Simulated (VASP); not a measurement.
## ZrB2: structure and properties in VASP

Aim: relax ZrB2, then compute properties on the relaxed cell. The steps: relaxing cell and atoms (PBEsol), second relaxation, single point with fields (PBEsol), bands along the symmetry lines (PBEsol), density of states (PBEsol), vibrations at Γ (PBEsol), electric field gradients (PBEsol) and band structure (PBEsol + SOC). The start is a cell from a database of measured crystal structures.

Program: VASP 6.6.1. Level of theory: PBEsol; plane waves and PAW (Zr_sv, B), in the first sound run; inputs show where later runs differ. Results are calculated unless marked as measured.

### 1. Set-up

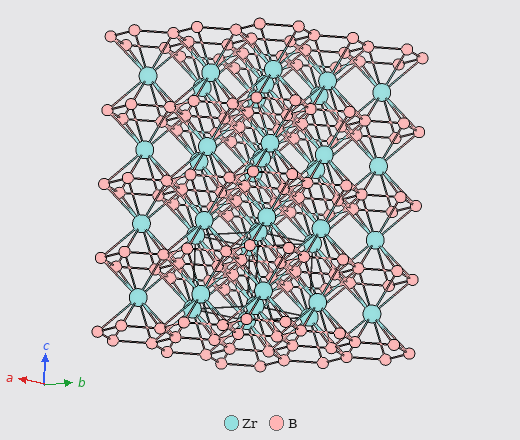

The starting structure, seen from a free direction (zirconium light teal, boron pink). 2×2×3 cells are drawn. Some periodic images of atoms are drawn too.

Structure file:

```
Zr B
1.0
     3.17000    0.00000    0.00000
    -1.58500    2.74530    0.00000
     0.00000    0.00000    3.53300
Zr B
1 2
Direct
  0.00000 0.00000 0.00000
  0.33333 0.66667 0.50000
  0.66667 0.33333 0.50000
```

### 2. Relaxing cell and atoms (PBEsol)

The start need not lie at this functional's minimum. ISIF = 3 frees volume, shape and positions, and EDIFFG sets the threshold on forces and stress at which the search stops. PBEsol restores the gradient expansion of exchange and is tuned for the cells of solids.

File INCAR:

```
SYSTEM = ZrB2
PREC = Accurate
ENCUT = 420
EDIFF = 1E-06
NELM = 100
ISMEAR = 0
SIGMA = 0.05
LREAL = .FALSE.
ALGO = Normal
GGA = PS
NBANDS = 15
LASPH = .TRUE.
LORBIT = 11
LWAVE = .FALSE.
LCHARG = .FALSE.
KPAR = 2
IBRION = 2
NSW = 60
ISIF = 3
EDIFFG = -0.01
```

File POSCAR:

```
ZrB2
1.0
    3.1700000000      0.0000000000      0.0000000000
   -1.5850000000      2.7453005300      0.0000000000
    0.0000000000      0.0000000000      3.5330000000
Zr B
1 2
Direct
    0.0000000000      0.0000000000      0.0000000000
    0.3333333333      0.6666666667      0.5000000000
    0.6666666667      0.3333333333      0.5000000000
```

File KPOINTS:

```
Automatic mesh
0
Gamma
8 8 6
0 0 0
```

The projector-augmented-wave data sets are Zr_sv and B (PBE family, release 64).

The run is started by

```sh
$ mpirun -np 2 vasp_std
```

Log:

```text
[banner, memory and clock lines left out]
running    2 mpi-ranks, on    1 nodes
 distrk:  each k-point on    1 cores,    2 groups
 distr:  one band on    1 cores,    1 groups

 POSCAR found type information on POSCAR ZrB
 POSCAR found :  2 types and       3 ions
|                                                                             |
|               ----> ADVICE to this user running VASP <----                  |
|                                                                             |
|     You enforced a specific xc type in the INCAR file but a different       |
|     [... a line on the potential file left out ...]
|     I HOPE YOU KNOW WHAT YOU ARE DOING!                                     |
|                                                                             |

 LDA part: xc-table for (Slater+PW92), standard interpolation
 POSCAR, INCAR and KPOINTS ok, starting setup
 FFT: planning ... GRIDC
 FFT: planning ... GRID_SOFT
 FFT: planning ... GRID
 WAVECAR not read
 entering main loop
       N       E                     dE             d eps       ncg     rms          rms(c)
DAV:   1     0.844751607419E+02    0.84475E+02   -0.85884E+03  1200   0.102E+03
DAV:   2    -0.254818623922E+02   -0.10996E+03   -0.10606E+03  1529   0.277E+02
DAV:   3    -0.289025865386E+02   -0.34207E+01   -0.34067E+01  1873   0.423E+01
DAV:   4    -0.289584422927E+02   -0.55856E-01   -0.55851E-01  1395   0.500E+00
DAV:   5    -0.289591701609E+02   -0.72787E-03   -0.72786E-03  1828   0.481E-01    0.222E+01
DAV:   6    -0.264444086414E+02    0.25148E+01   -0.58903E+00  1482   0.167E+01    0.914E+00
DAV:   7    -0.263984887873E+02    0.45920E-01   -0.64878E-01  1769   0.511E+00    0.331E+00
DAV:   8    -0.263974375297E+02    0.10513E-02   -0.86150E-02  1406   0.245E+00    0.474E-01
DAV:   9    -0.263947541988E+02    0.26833E-02   -0.15221E-02  1540   0.929E-01    0.184E-01
DAV:  10    -0.263945254666E+02    0.22873E-03   -0.11450E-03  1440   0.322E-01    0.333E-02
DAV:  11    -0.263945310809E+02   -0.56143E-05   -0.49535E-05  1686   0.657E-02    0.980E-03
DAV:  12    -0.263945296499E+02    0.14310E-05   -0.16842E-06  1156   0.103E-02    0.519E-03
DAV:  13    -0.263945294422E+02    0.20770E-06   -0.38354E-07   691   0.524E-03
   1 F= -.26394529E+02 E0= -.26394174E+02  d E =-.263945E+02
 curvature:   0.00 expect dE= 0.000E+00 dE for cont linesearch  0.000E+00
 trial: gam= 0.00000 g(F)=  0.585E-50 g(S)=  0.250E-01 ort = 0.000E+00 (trialstep = 0.100E+01)
 search vector abs. value=  0.250E-01
 bond charge predicted
       N       E                     dE             d eps       ncg     rms          rms(c)
DAV:   1    -0.265212661909E+02   -0.12674E+00   -0.40531E+00  1406   0.199E+01    0.479E+00
DAV:   2    -0.263999990824E+02    0.12127E+00   -0.30009E-01  1380   0.581E+00    0.120E+00
DAV:   3    -0.263866046069E+02    0.13394E-01   -0.97483E-02  1843   0.228E+00    0.524E-01
DAV:   4    -0.263891331816E+02   -0.25286E-02   -0.37160E-03  1666   0.428E-01    0.229E-01
DAV:   5    -0.263908635328E+02   -0.17304E-02   -0.39636E-03  1852   0.364E-01    0.175E-01
DAV:   6    -0.263911318973E+02   -0.26836E-03   -0.20499E-04  1879   0.113E-01    0.536E-02
DAV:   7    -0.263911533221E+02   -0.21425E-04   -0.30996E-05  1653   0.465E-02    0.158E-02
DAV:   8    -0.263911555876E+02   -0.22654E-05   -0.12310E-06   938   0.120E-02    0.639E-03
DAV:   9    -0.263911562170E+02   -0.62944E-06   -0.37584E-07   670   0.694E-03
   2 F= -.26391156E+02 E0= -.26390794E+02  d E =0.337323E-02
[...]
3 F= -.26400152E+02 E0= -.26399794E+02  d E =-.562208E-02
[...]
4 F= -.26400149E+02 E0= -.26399791E+02  d E =-.561998E-02
 curvature:  -0.21 expect dE=-0.338E-04 dE for cont linesearch -0.788E-06
 ZBRENT: accuracy reached
 trial: gam= 0.01841 g(F)=  0.103E-50 g(S)=  0.158E-03 ort =-0.303E-03 (trialstep = 0.891E+00)
 search vector abs. value=  0.155E-03
 bond charge predicted
       N       E                     dE             d eps       ncg     rms          rms(c)
DAV:   1    -0.264003565129E+02   -0.20750E-03   -0.95452E-03  1221   0.861E-01    0.712E-02
DAV:   2    -0.264002551564E+02    0.10136E-03   -0.18193E-04  1431   0.108E-01    0.381E-02
DAV:   3    -0.264002183514E+02    0.36805E-04   -0.89371E-05  1417   0.753E-02    0.769E-03
DAV:   4    -0.264002183446E+02    0.68762E-08   -0.20109E-06  1126   0.115E-02
   5 F= -.26400218E+02 E0= -.26399855E+02  d E =-.689183E-04
 trial-energy change:   -0.000069  1 .order   -0.000071   -0.000135   -0.000007
 step:   0.9400(harm=  0.9400)  dis= 0.00000  next Energy=   -26.400221 (dE=-0.714E-04)
 reached required accuracy - stopping structural energy minimisation
```

The job ended after 17 s (2 MPI ranks of AMD EPYC 9R45, shared host; peak memory 0.25 GiB).

The logs omit lines about the potential files and the build; timing stands in the text.

Parts of OUTCAR (step 2):

```text
ion  position               nearest neighbor table
   1  0.000  0.000  0.000-   2 2.54   3 2.54   2 2.54   3 2.54   3 2.54   3 2.54   2 2.54   2 2.54
                             3 2.54   3 2.54   2 2.54   2 2.54
   2  0.333  0.667  0.500-   3 1.83   3 1.83   3 1.83   1 2.54   1 2.54   1 2.54   1 2.54   1 2.54
                             1 2.54
   3  0.667  0.333  0.500-   2 1.83   2 1.83   2 1.83   1 2.54   1 2.54   1 2.54   1 2.54   1 2.54
                             1 2.54

  LATTYP: Found a hexagonal cell.
 ALAT       =     3.1700000000
 C/A-ratio  =     1.1145110410

 Subroutine GETGRP returns: Found 24 space group operations
 (whereof 24 operations were pure point group operations)

The static configuration has the point symmetry D_6h.

 Found     40 irreducible k-points:

   k-points           NKPTS =     40   k-points in BZ     NKDIM =     40   number of bands    NBANDS=     15

   dimension x,y,z NGX =    24 NGY =   24 NGZ =   24
   dimension x,y,z NGXF=    48 NGYF=   48 NGZF=   48

   ENCUT  =  420.0 eV  30.87 Ry    5.56 a.u.   5.30  5.30  5.90*2*pi/ulx,y,z

   NELECT =      18.0000    total number of electrons

 k-points in reciprocal lattice and weights: Automatic mesh
   0.00000000  0.00000000  0.00000000       0.003
   0.12500000  0.00000000  0.00000000       0.016
   0.25000000  0.00000000  0.00000000       0.016
   0.37500000  0.00000000  0.00000000       0.016
   0.50000000  0.00000000  0.00000000       0.008
   0.12500000  0.12500000  0.00000000       0.016
   0.25000000  0.12500000  0.00000000       0.031
   0.37500000  0.12500000  0.00000000       0.031
   0.25000000  0.25000000  0.00000000       0.016
[...]
0.25000000  0.25000000  0.50000000       0.016
   0.37500000  0.25000000  0.50000000       0.016

 average (electrostatic) potential at core
       1 -72.3388       2 -21.9161       3 -21.9161

 E-fermi :  10.7953

 k-point     1 :       0.0000    0.0000    0.0000
  band No.  band energies     occupation
    ...
      5      -2.1650      2.00000
      6       7.9321      2.00000
      7       7.9321      2.00000
      8       7.9531      2.00000
      9       8.3101      2.00000
     10      14.0684      0.00000
     11      14.0684      0.00000
     12      14.9019      0.00000
     13      14.9019      0.00000
     14      15.5851      0.00000
    ...

 k-point     2 :       0.1250    0.0000    0.0000
  band No.  band energies     occupation
    ...
      5      -1.8504      2.00000
      6       7.0923      2.00000
      7       7.9399      2.00000
      8       7.9698      2.00000
      9       8.2347      2.00000
     10      13.5174      0.00000
     11      13.8758      0.00000
     12      14.1191      0.00000
     13      14.5079      0.00000
     14      16.6765      0.00000
    ...

 k-point     3 :       0.2500    0.0000    0.0000
  band No.  band energies     occupation
    ...
      5      -0.9831      2.00000
      6       5.4092      2.00000
      7       7.3308      2.00000
      8       7.8467      2.00000
      9       8.5348      2.00000
     10      12.8062      0.00000
     11      13.4564      0.00000
     12      14.1420      0.00000
     13      14.3210      0.00000
     14      17.0617      0.00000
    ...

  Total        0.0164245      0.0164245      0.0099763      0.0000000      0.0000000      0.0000000
  in kB        0.8694673      0.8694673      0.5281170      0.0000000      0.0000000      0.0000000
  external PRESSURE =       0.7556839 kB  Pullay stress =       0.0000000 kB

  energy-cutoff  :      420.00
  volume of cell :       30.27
      direct lattice vectors                 reciprocal lattice vectors
     3.156050871  0.000000000  0.000000000     0.316851673  0.182934399  0.000000000
    -1.578025436  2.733220230  0.000000000    -0.000000000  0.365868798  0.000000000
    -0.000000000 -0.000000000  3.508578514    -0.000000000 -0.000000000  0.285015711

 POSITION                                       TOTAL-FORCE (eV/Angst)
 -----------------------------------------------------------------------------------
     -0.00000      0.00000      0.00000         0.000000      0.000000     -0.000000
     -0.00000      1.82215      1.75429        -0.000000      0.000000     -0.000000
      1.57803      0.91107      1.75429         0.000000     -0.000000      0.000000
 -----------------------------------------------------------------------------------
    total drift:                               -0.000000      0.000000      0.000000

  FREE ENERGIE OF THE ION-ELECTRON SYSTEM (eV)
  ---------------------------------------------------
  free  energy   TOTEN  =       -26.4002183446 eV

  energy  without entropy=      -26.3994923516  energy(sigma->0) =      -26.39985535

 reached required accuracy - stopping structural energy minimisation

 total charge
# of ion       s       p       d       tot
------------------------------------------
    1        2.173   6.032   1.805  10.010
    2        0.665   1.248   0.000   1.913
    3        0.665   1.248   0.000   1.913
--------------------------------------------------
tot          3.503   8.527   1.805  13.836

[... 3 further parts left out ...]
```

The k-mesh is coarse for a metal. The PAW data sets were made with PBE, which is usual practice but a small mismatch for other functionals. The run keeps the 24 symmetry operations of its start, so it cannot find a distortion of lower symmetry.

Step by step:

| step | energy less that of the first step (eV) | largest force (eV/Å) | pressure (GPa) | volume (Å³) |
| --- | --- | --- | --- | --- |
| 1 | 0.0000 | 0.0000 | -3.74 | 30.75 |
| 2 | 0.0034 | 0.0000 | 5.07 | 29.69 |
| 3 | -0.0056 | 0.0000 | 0.02 | 30.28 |
| 4 | -0.0056 | 0.0000 | 0.07 | 30.27 |
| 5 | -0.0057 | 0.0000 | 0.08 | 30.27 |

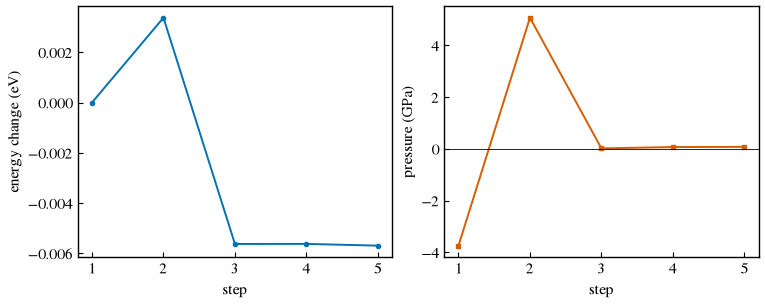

Energy and pressure along the relaxation.

| conventional cell, symmetrised | before | after | change |
| --- | --- | --- | --- |
| a (Å) | 3.170 | 3.156 | -0.4 % |
| b (Å) | 3.170 | 3.156 | -0.4 % |
| c (Å) | 3.533 | 3.509 | -0.7 % |
| volume (Å³/atom) | 10.25 | 10.09 | -1.6 % |

The relaxed structure:

```xyz
3
Lattice="3.1561 0.0000 0.0000 -1.5780 2.7332 0.0000 0.0000 0.0000 3.5086" Properties=species:S:1:pos:R:3 pbc="T T T"
Zr    0.0000    0.0000    0.0000
B     0.0000    1.8221    1.7543
B     1.5780    0.9111    1.7543
```

This step gave:

| Quantity | Value |
| --- | --- |
| electrons | 18 |
| bands | 15 |
| irreducible k-points | 40 |
| symmetry operations | 24 |
| free energy (TOTEN) | -26.40 eV |
| energy at zero smearing | -26.40 eV |
| Fermi energy | 10.80 eV |
| pressure | 0.07557 GPa |
| metallic | yes |
| SCF cycles over all ionic steps | 38 |

It ends with forces that vanish by symmetry and a pressure of 0.08 GPa. The volume lies -1.6 % from that of the database's start, which holds the thermal and zero-point expansion of its experiment.

### 3. Second relaxation

A relaxation keeps the plane waves of the cell it began with, so it is repeated from the new cell, on a basis made for it.

INCAR is that of step 2.

File POSCAR:

```
ZrB2
1.0
    3.1560508710      0.0000000000      0.0000000000
   -1.5780254355      2.7332202300      0.0000000000
    0.0000000000      0.0000000000      3.5085785145
Zr B
1 2
Direct
    0.0000000000      0.0000000000      0.0000000000
    0.3333333333      0.6666666667      0.5000000000
    0.6666666667      0.3333333333      0.5000000000
```

KPOINTS is that of step 2.

The run is started by

```sh
$ mpirun -np 2 vasp_std
```

Log:

```text
[banner, memory and clock lines left out]
running    2 mpi-ranks, on    1 nodes
 distrk:  each k-point on    1 cores,    2 groups
 distr:  one band on    1 cores,    1 groups

 POSCAR found type information on POSCAR ZrB
 POSCAR found :  2 types and       3 ions
 [... a notice as in an earlier step ...]

 LDA part: xc-table for (Slater+PW92), standard interpolation
 POSCAR, INCAR and KPOINTS ok, starting setup
 FFT: planning ... GRIDC
 FFT: planning ... GRID_SOFT
 FFT: planning ... GRID
 WAVECAR not read
 entering main loop
       N       E                     dE             d eps       ncg     rms          rms(c)
DAV:   1     0.896319582462E+02    0.89632E+02   -0.86240E+03  1200   0.102E+03
DAV:   2    -0.251304444018E+02   -0.11476E+03   -0.10991E+03  1494   0.278E+02
DAV:   3    -0.289041813940E+02   -0.37737E+01   -0.37527E+01  1857   0.443E+01
DAV:   4    -0.289744695106E+02   -0.70288E-01   -0.70274E-01  1428   0.572E+00
DAV:   5    -0.289766272554E+02   -0.21577E-02   -0.21577E-02  1829   0.668E-01    0.230E+01
DAV:   6    -0.264519406387E+02    0.25247E+01   -0.58392E+00  1460   0.169E+01    0.952E+00
DAV:   7    -0.264033788310E+02    0.48562E-01   -0.65518E-01  1783   0.519E+00    0.341E+00
DAV:   8    -0.264028293739E+02    0.54946E-03   -0.88724E-02  1413   0.251E+00    0.474E-01
DAV:   9    -0.264001446742E+02    0.26847E-02   -0.15032E-02  1511   0.937E-01    0.182E-01
DAV:  10    -0.263999191382E+02    0.22554E-03   -0.10919E-03  1461   0.316E-01    0.345E-02
DAV:  11    -0.263999236621E+02   -0.45239E-05   -0.50047E-05  1713   0.656E-02    0.106E-02
DAV:  12    -0.263999222243E+02    0.14378E-05   -0.17249E-06  1167   0.103E-02    0.510E-03
DAV:  13    -0.263999220185E+02    0.20579E-06   -0.40998E-07   663   0.537E-03
   1 F= -.26399922E+02 E0= -.26399559E+02  d E =-.263999E+02
 curvature:   0.00 expect dE= 0.000E+00 dE for cont linesearch  0.000E+00
 trial: gam= 0.00000 g(F)=  0.937E-50 g(S)=  0.495E-05 ort = 0.000E+00 (trialstep = 0.100E+01)
 search vector abs. value=  0.495E-05
 reached required accuracy - stopping structural energy minimisation
```

Elapsed: 5.6 s, on 2 MPI ranks; peak memory 0.23 GiB.

OUTCAR, selected parts (step 3):

```text
  LATTYP: Found a hexagonal cell.
 ALAT       =     3.1560508710
 C/A-ratio  =     1.1116989738

The static configuration has the point symmetry D_6h.

 Found     40 irreducible k-points:

   ENCUT  =  420.0 eV  30.87 Ry    5.56 a.u.   5.27  5.27  5.86*2*pi/ulx,y,z

   NELECT =      18.0000    total number of electrons

 E-fermi :  10.7953

 k-point     1 :       0.0000    0.0000    0.0000
  band No.  band energies     occupation
    ...
      5      -2.1649      2.00000
      6       7.9320      2.00000
      7       7.9320      2.00000
      8       7.9532      2.00000
      9       8.3100      2.00000
     10      14.0686      0.00000
     11      14.0686      0.00000
     12      14.9019      0.00000
     13      14.9019      0.00000
     14      15.5851      0.00000
    ...

 k-point     2 :       0.1250   -0.0000    0.0000
  band No.  band energies     occupation
    ...
      5      -1.8503      2.00000
      6       7.0922      2.00000
      7       7.9398      2.00000
      8       7.9698      2.00000
      9       8.2348      2.00000
     10      13.5173      0.00000
     11      13.8761      0.00000
     12      14.1191      0.00000
     13      14.5081      0.00000
     14      16.6764      0.00000
    ...

  Total        0.0109979      0.0109979      0.0081044      0.0000000      0.0000000      0.0000000
  in kB        0.5821985      0.5821985      0.4290237      0.0000000      0.0000000      0.0000000
  external PRESSURE =       0.5311402 kB  Pullay stress =       0.0000000 kB

  energy-cutoff  :      420.00
  volume of cell :       30.27
      direct lattice vectors                 reciprocal lattice vectors
     3.156050871  0.000000000  0.000000000     0.316851673  0.182934399  0.000000000
    -1.578025436  2.733220230  0.000000000     0.000000000  0.365868798  0.000000000
     0.000000000  0.000000000  3.508578514     0.000000000  0.000000000  0.285015711

 POSITION                                       TOTAL-FORCE (eV/Angst)
 -----------------------------------------------------------------------------------
      0.00000      0.00000      0.00000         0.000000      0.000000      0.000000
     -0.00000      1.82215      1.75429         0.000000      0.000000      0.000000
      1.57803      0.91107      1.75429        -0.000000      0.000000      0.000000
 -----------------------------------------------------------------------------------
    total drift:                               -0.000000      0.000000      0.000000

  FREE ENERGIE OF THE ION-ELECTRON SYSTEM (eV)
  ---------------------------------------------------
  free  energy   TOTEN  =       -26.3999220185 eV

  energy  without entropy=      -26.3991959697  energy(sigma->0) =      -26.39955899

 total charge
# of ion       s       p       d       tot
------------------------------------------
    1        2.173   6.032   1.805  10.010
    2        0.665   1.248   0.000   1.913
    3        0.665   1.248   0.000   1.913
--------------------------------------------------
tot          3.503   8.528   1.805  13.836

[... 4 parts as in an earlier step ...]

[... 7 further parts left out ...]
```

Little changed from the start: no atom moved by 0.005 Å and no cell edge by 0.1 %.

This step gave:

| Property | Result |
| --- | --- |
| pressure | 0.05311 GPa |
| SCF cycles over all ionic steps | 13 |

It ends with forces that vanish by symmetry and a pressure of 0.05 GPa. The volume moved by under 0.01 %: the run met its threshold at the first step.

(Continued in part 2 of 5.)

[Lines on the potential files, build, host, timing and source positions are cut from VASP's logs without a mark.]

[Logs are printed without paths, hosts, clocks, repeated set-up lines and the standing remarks that a program may print on its own settings, such as how far it seeks lower states.]

[Hosts, paths, dates, database ids (printed as entryN), source tags and the programs' standing remarks are cut or masked in the printed files.]

[A measured line is paired with the nearest computed mode of its activity, which favours agreement.]

[In band tables of VASP the shares of atoms and orbitals are scaled to a sum of 1 inside the atoms' spheres.]
